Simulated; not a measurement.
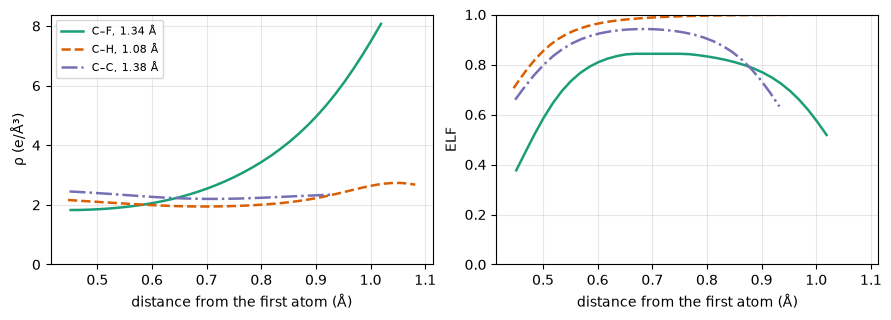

Figure 1: C6H4F2. Total electron density and electron localisation function along straight lines between neighbouring atoms. The curves leave out the atomic cores.

Geometry: PBE0-D4/def2-TZVP.

The calculation used RKS PBE0-D4/def2-TZVPP.

The calculation's input:

```
crystal:
  periodic: [false, false, false]
  atoms:
    - {symbol: F, position_ang: [0.625703, -1.619322, 2.058641]}
    - {symbol: C, position_ang: [0.329373, -0.811595, 1.036212]}
    - {symbol: C, position_ang: [1.308778, 0.024476, 0.535780]}
    - {symbol: C, position_ang: [0.982804, 0.855439, -0.525324]}
    - {symbol: C, position_ang: [-0.290709, 0.851815, -1.073851]}
    - {symbol: C, position_ang: [-1.232000, -0.004167, -0.535406]}
    - {symbol: F, position_ang: [-2.464544, -0.020971, -1.051303]}
    - {symbol: C, position_ang: [-0.952018, -0.848893, 0.521278]}
    - {symbol: H, position_ang: [2.297893, 0.016019, 0.974472]}
    - {symbol: H, position_ang: [1.736031, 1.518923, -0.932811]}
    - {symbol: H, position_ang: [-0.560086, 1.494328, -1.901790]}
    - {symbol: H, position_ang: [-1.704124, -1.511354, 0.928100]}
basis:
  gaussian: {orbitals: def2-TZVPP}
hamiltonian: {xc: pbe0, dispersion: d4}
output: {orbitals: {seedname: orbitals}}
```

Command:

```sh
dft run in.yaml --threads 2 --pin off --events-out ev --progress --plain --max-ram 22528MiB --backend cuda --devices 0, --max-vram 18GiB
```

Q: What kind of bonding do the profiles show?

A: C–F (1.34 Å): the density is about 2.3 e/Å³ at the midpoint; the ELF peaks at about 0.85 between the atoms, as expected for a polar covalent bond.
C–H (1.08 Å): ρ is about 2.1 e/Å³ halfway; the ELF climbs to about 1 towards the hydrogen, as it does in any bond to H; a covalent bond by its length.
C–C (1.38 Å): the density is about 2.2 e/Å³ at the midpoint; the ELF peaks at about 0.95 between the atoms (a covalent bond).

Timing: the PBE0-D4/def2-TZVPP single point behind this (12 atoms in its input) took 2.1 s on one NVIDIA H100 GPU, with 2 threads of AMD EPYC 7R13. The host and GPU were shared, and the program was a development build.
